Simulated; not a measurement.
# From PBE to G0W0: TeMoS (2H monolayer (Janus)), part 2 of 2

Wanted: the fundamental gap of TeMoS (2H monolayer (Janus)) with a many-body correction, and what it costs.

PBE, then G0W0 on it, plane waves, PAW. Known limits of the many-body steps: not at the basis limit; coarse mesh for a sheet; no spin-orbit coupling.

So far. Step 2 (The PBE band structure): The gap is indirect, with the least direct gap 0.40 eV higher. Step 3 (One-shot GW): The gap on the mesh goes from 1.00 eV to 1.72 eV, a correction of +0.72 eV. Between the two edge states, bare exchange in place of the xc potential would open the gap by 5.10 eV, and correlation takes back 4.38 eV.

### 3. One-shot GW (continued)

Level of this step: G0W0 on PBE, plane waves, PAW.

Limits: finite bands, cutoff and mesh; coarse mesh for a sheet; no spin-orbit coupling. v1 is the top filled band, c1 the lowest empty one. Levels before and after the correction, in eV, zero at the valence-band top of each column:

|  | conduction bottom | valence top |
| --- | --- | --- |
| Kohn-Sham | 1.00 | 0.00 |
| G0W0 | 1.72 | 0.00 |

```csv
,level,occupation,energy (eV)
Kohn-Sham,Γ v2,2,-1.062
Kohn-Sham,Γ v1,2,0.000
Kohn-Sham,Γ c1-c2,0,2.444
Kohn-Sham,(0.333 0.333 0) v2,2,-2.117
Kohn-Sham,(0.333 0.333 0) v1,2,-0.402
Kohn-Sham,(0.333 0.333 0) c1,0,1.000
Kohn-Sham,(0.333 0.333 0) c2,0,2.076
G0W0,Γ v2,2,-0.954
G0W0,Γ v1,2,0.000
G0W0,Γ c1-c2,0,3.087
G0W0,(0.333 0.333 0) v2,2,-2.294
G0W0,(0.333 0.333 0) v1,2,-0.289
G0W0,(0.333 0.333 0) c1,0,1.718
G0W0,(0.333 0.333 0) c2,0,2.755
```

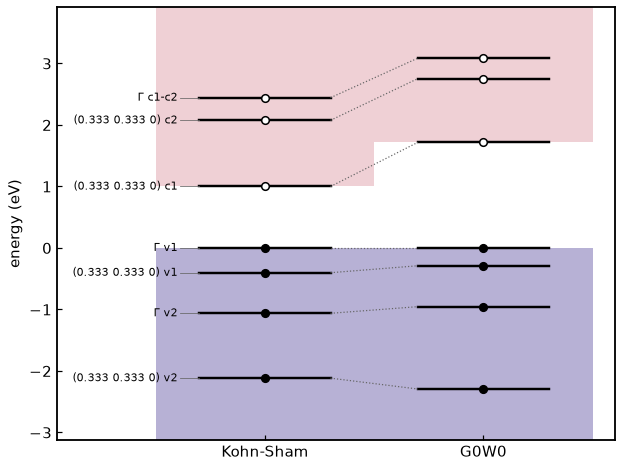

Levels before and after the correction. Shaded: valence and conduction bands. Filled marks are occupied levels, open marks empty ones.

How the two edges are built up, in eV (the quasiparticle level is the starting level plus Σx plus Σc less Vxc):

| run | edge | start | Σx | Σc | Vxc | Z | QP |
| --- | --- | --- | --- | --- | --- | --- | --- |
| G0W0 | valence top | -5.11 | -18.00 | 0.64 | -17.16 | 0.70 | -5.31 |
| G0W0 | conduction bottom | -4.11 | -15.71 | -3.74 | -19.97 | 0.69 | -3.59 |

### 4. What spin-orbit coupling does to the gap

Spin-orbit coupling can split or shift the edges; a non-collinear run measures by how much.

This step: DFT, PBE with spin-orbit coupling, plane waves, PAW.

input.yaml

```yaml
crystal:
  lattice:
    - [3.3671754282, 0.0, 0.0]
    - [-1.6835877141, 2.9160594598, 0.0]
    - [0.0, 0.0, 30.0]
  atoms:
    - { symbol: Mo, position: [0.3333333333, 0.6666666667, 0.5072013274] }
    - { symbol: S, position: [0.6666666667, 0.3333333333, 0.5562519844] }
    - { symbol: Te, position: [0.6666666667, 0.3333333333, 0.4437480156] }
  periodic: [true, true, false]
kpoints:
  mp_grid: { grid: [9, 9, 1] }
  band_path:
    path:
      - [0, 0, 0]
      - [0.5, 0, 0]
      - [0.3333333333333, 0.3333333333333, 0]
      - [0, 0, 0]
    npoints: 10
hamiltonian:
  xc: pbe
scf:
  occupations: { method: fermi_dirac, width: 0.02 }
  n_extra_bands: 10
magnetization:
  noncollinear: true
  spin_orbit: true
output:
  eigenvalues: true
  write_density: true
  write_potential: true
  elf: true
  volumetric_format: npy
```

Started as:

```
$ dft run input.yaml --threads 3 --pin off --max-ram 92160MiB --backend cuda --events-out ev --progress --plain --runs-dir out --devices 1 --max-vram 13GiB
```

Numbers of over 12 decimals in the logs are rounded to 6 here.

The program printed:

```text
[...]
GPUs: using 1 of 1 available (devices: 1).
[...]
non-collinear run that drives no moment, with spin-orbit: no starting moment large enough to seed its density (crystal.atoms[].spin), no starting occupations that ask for one, no magnetisation constraint and no magnetic field, so the semilocal B_xc is pinned to zero
[...]
GPU FFT provider: cuFFT
GPU libraries: cuBLAS 13.8.2, cuFFT 12.4.0, cuSOLVER 12.3.4
Crystal: 3 atoms, lattice volume = 294.567 Å³
Basis set: ecut = 420 eV, 5825 PW (Γ)
Bands: 46, of which v1, the nominal top of the filled ones, is band 36 counted from 1 (35 counted from 0)
Symmetry: 6 space group operations + 6 with time reversal
[...]
k-points: 12 of 81 (time reversal used)
Projection manifold: j_resolved (fully-relativistic pseudo-atomic orbitals)
[...]
GPU buffer pool allocated for 124416 grid points (all kernels)
[...]
SCF iter   1: F=—  HF=-12844.634591 eV  |F-HF|=—  |Δ(HF+E_count)|=         —  Δρ=3.20e-2  dr2=5.58e0  dr2_m=0.00e0 (ungated)  ethr=3.10e-3  |M|=0.00e0 ∫|m|=0.00e0 μB  |m|>n=0.0e0 m-floor=0.0e0 τ_xc=0.0e0  β_m=0.30  ⟨swp⟩=20.2  Hψ=4787  notcnv=0
[...]
spin=Noncollinear: Resta preconditioning applied to the charge; magnetization (m_x, m_y, m_z) channels mix plain (no charge-response kernel on spin).
SCF iter   2: F=—  HF=-12843.653677 eV  |F-HF|=—  |Δ(HF+E_count)|=   9.81e-1  Δρ=1.22e-2  dr2=1.01e0  dr2_m=0.00e0 (ungated)  ethr=3.10e-3  |M|=0.00e0 ∫|m|=0.00e0 μB  |m|>n=0.0e0 m-floor=0.0e0 τ_xc=0.0e0  β_m=0.30  ⟨swp⟩=4.1  Hψ=1381  notcnv=0  defer=30
[...]
SCF iter  11: F=-12843.452353 eV  HF=-12843.452353 eV  |F-HF|=5.36e-8  |Δ(HF+E_count)|=   1.06e-7  Δρ=3.79e-6  dr2=6.53e-8  dr2_m=0.00e0 (ungated)  ethr=2.78e-10  |M|=0.00e0 ∫|m|=0.00e0 μB  |m|>n=0.0e0 m-floor=0.0e0 τ_xc=0.0e0  ⟨swp⟩=18.8  Hψ=3268  notcnv=0
SCF 1 converged in 11 iterations: F = -12843.452353 eV  dr2 = 6.53e-8
[...]
SCF converged after 11 iterations
Magnetization: |M| = 0.0000 μB,  M = (+0.0000, +0.0000, +0.0000) μB
Absolute magnetization: 0.0000 μB (∫|m|)
  site 0: m = (+0.0000, +0.0000, +0.0000) μB, |m| = 0.0000 μB  (R = 1.01 Å)
  site 1: m = (+0.0000, +0.0000, +0.0000) μB, |m| = 0.0000 μB  (R = 1.01 Å)
  site 2: m = (+0.0000, +0.0000, +0.0000) μB, |m| = 0.0000 μB  (R = 1.12 Å)
Free energy (F): -12843.452353 eV
[...]
Internal energy: -12843.452353 eV  (E = F + TS)
E sigma→0 (E₀):  -12843.452353 eV
Fermi energy:    -4.610999 eV
[...]
--- Band table (eV; the first three rows and the last of 12) ---
  k-point 0: bands = [... 32 lower, -6.0954, -6.0954, -5.1010, -5.1010, -2.6916 (-2.6916°), -2.6916 (-2.6916°), -2.6413 (-2.6413°), -2.6413 (-2.6413°), ... 6 higher]
  k-point 1: bands = [... 32 lower, -6.2685, -6.2352, -5.2026, -5.1660, -2.9284, -2.8545, -2.6628, -2.6476, ... 6 higher]
  k-point 2: bands = [... 32 lower, -6.3797, -6.3234, -5.6508, -5.6184, -3.7072, -3.6957, -2.9387, -2.9279, ... 6 higher]
  k-point 11: bands = [... 32 lower, -7.2292, -7.2122, -5.5959, -5.4081, -4.1188, -4.0921, -3.0273, -3.0231, ... 6 higher]
  ° read free of the cell's end (the report's vacuum.weakly_bound_levels)
```

The job ended after 18 s (1 × NVIDIA H100 80GB HBM3 (shared by 6 runs) with 3 threads of AMD EPYC 7R13 (Zen 3), shared host; peak memory 1.4 GiB; 33 s of CPU time).

Numbers from this step:

```yaml
filled_bands: 36
gap: 0.9814 eV
valence_top_at: k = (0.050, 0.000, 0.000)
conduction_bottom_at: K
least_direct_gap: 1.289 eV
cell_height: 30.00 Å
thickness_between_outer_atoms: 3.375 Å
ionisation_potential_top_face: 5.843 eV
electron_affinity_top_face: 4.861 eV
```

The gap stands −0.02 eV against PBE.

With spin-orbit coupling the PBE gap goes from 1.000 eV to 0.981 eV, a change of −0.018 eV, read at the same corners and edge points and on the mesh. Added to the G0W0 gap, 1.718 eV, it gives 1.700 eV.

### 5. What came out

```json
{
  "PBE gap": "1.00 eV, indirect",
  "G0W0 gap on the mesh": "1.72 eV, from k = Γ to k = (0.333, 0.333, 0.000)",
  "with the spin-orbit change": "1.70 eV",
  "GW settings": "9×9×1 mesh, 771 empty bands, screening to 110 eV",
  "known limits": "not at the basis limit; coarse mesh for a sheet"
}
```

**Reading.** The correction moves the gap on the mesh from 1.00 eV to 1.72 eV (+0.72 eV): the valence edge shifts by −0.20 eV and the conduction edge by +0.52 eV on the run's own scale; in a sheet such absolute shifts are far from their band limit. Z is 0.70 and 0.69 at the edges. The GW step took 5.1 min, about 30 times the 10 s of the PBE step. Bands and cutoff are finite, so the gap is not at the basis limit. The miss can reach some tenths of an eV and take either sign; the mesh is an error of its own. The mesh in the plane is coarse for a sheet; gap and any exciton binding can still move on denser ones.

[Paths, hosts, dates, memory and timing lines, banners, echoed tables and standing remarks are left out of the program output.]

[Logs are printed without paths, hosts, clocks, repeated set-up lines and the standing remarks that a program may print on its own settings, such as how far it seeks lower states.]

[Runs of the session that timed out or met a known fault of the program may be left out.]

[Cells called generated may have been cut or substituted from an entry of the Crystallography Open Database or the Materials Project.]

[Hosts, paths, dates, database ids (printed as entryN), source tags and the programs' standing remarks are cut or masked in the printed files.]
